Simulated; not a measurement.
# Breaking a chain at one bond: linear Al chain

Runs of a linear Al chain, by PBE; each point is a run of its own. Both spins are treated alike. The vertical scale is logarithmic.

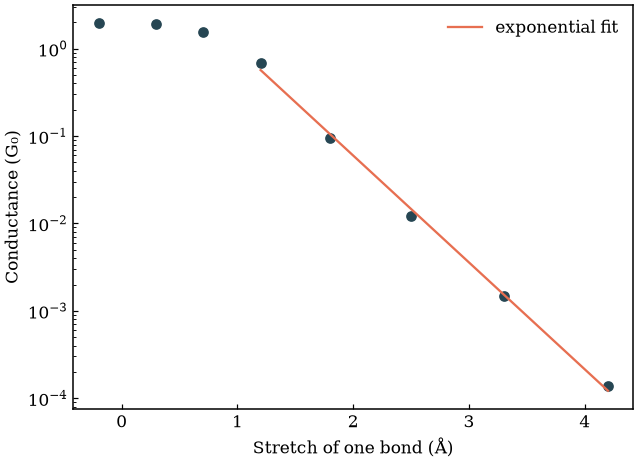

With the bond near its usual length the chain conducts 1.97 G₀; stretched by 4.2 Å it has 0.00014 G₀ left. Beyond 0.9 Å of stretch the conductance falls by a factor e for every 0.36 Å, which is a decay of β = 2.82 per Å. Single conductances are uncertain: the largest of the program's own error estimates, for steps of the potential in the leads, reaches 12 %, and others add to it.

| Stretch of one bond (Å) | Conductance (G₀) |
| --- | --- |
| −0.2 | 2.0 |
| 0.3 | 1.9 |
| 0.7 | 1.6 |
| 1.2 | 0.69 |
| 1.8 | 0.095 |
| 2.5 | 0.012 |
| 3.3 | 0.0015 |
| 4.2 | 0.00014 |

Values given without a source come from calculations.

Measured cost of this study's runs, whether or not they are used above (SCF, transmission and DOS, PBE, Al, 13 atoms, k-mesh 1×1×4, cutoff 420 eV): 8 runs, 20 to 25 s each, on 4 threads of Arm Neoverse V1, shared host.
